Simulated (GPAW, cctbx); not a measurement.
## How far are the atoms of C from free atoms?

Question: by how much does bonding change the X-ray structure factors of C, how firmly does DFT give the change, and what does a routine refinement make of it?

The cell is fixed at the measured lattice constants. All numbers below are calculated.

Structure: Fd-3m (no. 227, origin choice 1), a = 3.5670 Å, b = 3.5670 Å, c = 3.5670 Å, α = 90.00°, β = 90.00°, γ = 90.00°.

```
atom  mult.    x  y  z
  C1      8  1/2  0  0
```

### 1. Density and charge transfer

X-rays see the whole electron density, so the PAW density is rebuilt with its core regions. Subtracting spherical free atoms from the same code cancels the cores and leaves the deformation density Δρ, the part due to bonding.

Settings: PBE, 700 eV, 13×13×13 k-points, Fermi–Dirac width 0.01 eV; primitive cell of 2 atoms.

```console
$ OMP_NUM_THREADS=1 mpirun -n 4 gpaw python run.py > gpaw.log
```

```text
|iter:   1|       0s |  -18.680556 | +0.12 |       |
|iter:   2|       1s |  -18.612286 | -2.67 | -0.81 |
|iter:   3|       1s |  -18.188856 | -1.28 | -0.83 |
|iter:   4|       1s |  -18.184942 | -2.42 | -1.48 |
|iter:   5|       1s |  -18.185520c| -4.21 | -2.21 |
|iter:   6|       1s |  -18.185522c| -6.16 | -3.39 |
|iter:   7|       2s |  -18.185522c| -7.59c| -4.11c|
```

```text
grid (32, 32, 32)  electrons 12.000  moved by bonding 0.540 e
deformation density beyond 0.5 A of the nuclei: max 0.465, min -0.129 e/A^3
atom        x       y       z   Voronoi charge  moment
C 1    0.5000  0.5000  0.5000      0.000       0.00
C 2    0.7500  0.7500  0.7500     -0.000       0.00
mean inner potential of superposed free atoms 21.880 V
total magnetic moment 0.000 muB
```

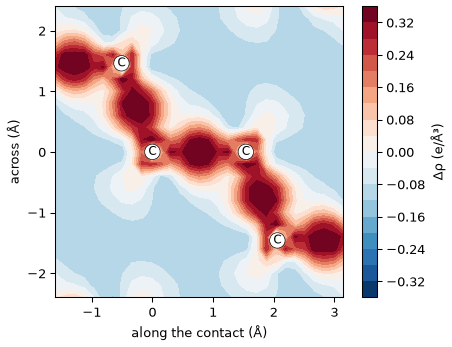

Deformation density in a plane through the shortest contact of the C atom at the origin; red gains electrons, blue loses them.

Along the shortest contact from the C atom at the map's origin, C–C at 1.54 Å, Δρ is +0.47 e/Å³ at the midpoint: a bond charge, the mark of covalency. Point values carry grid noise of about 0.01 e/Å³. The run needed 7 iterations, 4.8 s on 4 cores of Arm Neoverse V1 (shared host), peak memory 0.67 GiB.

### 2. From the density to structure factors

The Fourier components of Δρ, added to those of the free atoms, give the static X-ray structure factors; the Mott–Bethe relation turns them into the Fourier components V of the potential that fast electrons feel.

```text
static structure factors of the conventional cell: F in electrons, V (Mott-Bethe) in volts
   h  k  l      d  |F| table  |F| free   |F| DFT   change   |V| free  |V| DFT  change %
   1  1  1  2.0594    17.124    17.171    18.611    1.440     7.183    6.566     -8.6
   0  2  2  1.2611    15.685    15.753    15.789    0.036     5.180    5.174     -0.1
   1  3  1  1.0755     9.928     9.964     9.599   -0.365     2.801    2.844      1.5
   2  2  2  1.0297     0.000     0.000     0.908    0.908     0.000    0.097        -
```

The largest X-ray change among the ordinary reflections is +1.44 e on 111, 8.4 % of |F|. For electrons V goes as (Z − F)/g², and among components above 0.1 V the largest relative change is this: |V| of 111 moves by -8.6 % (7.18 to 6.57 V) against +8.4 % in |F|. 222 vanishes for spherical atoms and reaches 0.91 e through aspherical density alone. The tabulated Hartree–Fock atoms differ from the free DFT atoms by up to 0.07 e, so the choice of reference atom matters too.

### 3. The functional ladder

The same geometry is run with other functionals, to see whether the bonding signal is larger than the spread between approximations. Free atoms are LDA for LDA and PBE otherwise, meta-GGAs and hybrids keep PBE cores; hybrids take a coarser mesh, so PBE is repeated on it.

| run | ΔF 111 (e) | ΔF 222 (e) | ΔF 131 (e) | moved (e) | time |
| --- | --- | --- | --- | --- | --- |
| PBE | +1.440 | +0.908 | -0.365 | 0.540 | 4.8 s |
| LDA | +1.438 | +0.894 | -0.352 | 0.537 | 4.6 s |
| RPBE | +1.438 | +0.909 | -0.381 | 0.536 | 4.7 s |
| revPBE | +1.436 | +0.909 | -0.377 | 0.537 | 4.7 s |
| SCAN | +1.454 | +0.995 | -0.433 | 0.562 | 7 s |
| r2SCAN | +1.433 | +0.947 | -0.423 | 0.548 | 7 s |
| HSE06 500 eV 7×7×7 | +1.432 | +0.959 | -0.418 | 0.552 | 4.9 min |
| PBE0 500 eV 7×7×7 | +1.405 | +0.959 | -0.420 | 0.545 | 6.4 min |
| PBE 500 eV 7×7×7 | +1.441 | +0.908 | -0.366 | 0.542 | 3.3 s |

At the base's settings ΔF(111) spans +1.433 to +1.454 e, a spread of 1 % of the PBE value; over the three listed reflections the spread is at most 22 %, so sign and size hold across the functionals. Like for like on the coarse mesh, ΔF(111) goes from +1.441 e (PBE) to +1.432 e (HSE06) and +1.405 e (PBE0), at 90 times the time; the mesh alone moves PBE by +0.001 e. The hybrid runs use crystal symmetry and a single coarse mesh, with no separate check of either. Times are from shared hosts.

### 4. Refining ordinary atoms against data with bonding

Routine crystallography fits spherical atoms. To see the bias, intensities are simulated from tabulated atoms plus the DFT change ΔF, so that bonding alone can misfit (640 reflections of the full sphere, merged to the counts below, to 0.4 Å, 1 % proportional noise plus counting noise, assumed isotropic U as listed, Δρ smeared by the mean U) and refined with cctbx over different ranges.

| range | data | R1 | GooF | U C1 (true 0.0072) | largest shift (Å) | Δρ max, min (e/Å³) |
| --- | --- | --- | --- | --- | --- | --- |
| all data | 29 | 0.0220 | 11.68 | 0.0074 | 0.0000 | 0.27, -0.22 |
| low resolution, d > 0.84 | 5 | 0.0394 | 20.19 | 0.0141 | 0.0000 | 0.09, -0.12 |
| high order, d < 0.75 | 23 | 0.0031 | 1.40 | 0.0074 | 0.0000 | 0.03, -0.02 |

With all data GooF is 11.68, so the misfit of spherical atoms stands above the noise; the top residual peak lies 0.77 Å from C and 0.77 Å from C, between them. No U is off by more than 3 s.u. at low resolution. Symmetry fixes every coordinate, so the shifts are zero by construction. Reflections that vanish for spherical atoms get no phase and drop out of the difference map, which therefore understates the bond peaks.

### 5. Answer

Bonding moves 0.54 e in the primitive cell of C and changes the ordinary structure factors of the conventional cell in the table above by at most 1.44 e (111, 8.4 %); it gives 222, zero for spherical atoms, 0.91 e. The shortest bond, C–C, has Δρ = +0.47 e/Å³ at its midpoint, a covalent bond charge. At the base's settings ΔF(111) spans +1.433 to +1.454 e, a spread of 1 % of the PBE value; over the three listed reflections the spread is at most 22 %, so sign and size hold across the functionals. With all data GooF is 11.68, so the misfit of spherical atoms stands above the noise. Limits: static density, frozen cores, no spin–orbit coupling.

[Outputs are excerpts: Python notices, other lines and further rows are left out; steps that failed or that the build refused (PBEsol, TPSS) are not shown.]

[Logs are printed without paths, hosts, clocks, repeated set-up lines and the standing remarks that a program may print on its own settings, such as how far it seeks lower states.]
